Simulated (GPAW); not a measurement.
# Deformation density of PbPt

PbPt, hexagonal, space group P6₃/mmc (No. 194), with a = 4.382 Å and c = 5.528 Å. Plotted is the density by PBE in GPAW (a 450 eV cutoff and 6 × 6 × 4 k-points) minus the superposed densities of free spherical atoms, in a plane that holds the shortest Pt–Pt distance. The geometry is the one relaxed with PBE. Orange marks more electrons than in the free atoms, purple fewer; grey discs hide the 0.65 Å about each nucleus in or near the plane. Values under −0.16 e/Å³, found near nuclei, share the last colour.

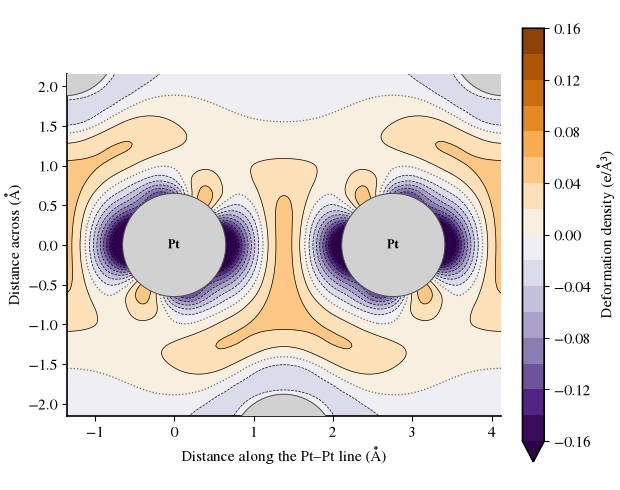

The two atoms are 2.76 Å apart, and the deformation density between them is highest about halfway, at 0.057 e/Å³. There is no strong ridge between the nuclei, as is usual for metals, whose bonding electrons are spread over the whole crystal. In the whole cell, more than half an ångström from the nuclei, the deformation density runs from −0.301 to 0.085 e/Å³. Whether PbPt takes this structure at room conditions isn't tested here.

Unless a measurement is named, the values are calculated.

Measured cost: 25 s on 4 MPI ranks of Arm Neoverse N1, shared host (GPAW, SCF and density, PBE, PtPb, 4 atoms, k-mesh 6×6×4, cutoff 450 eV).
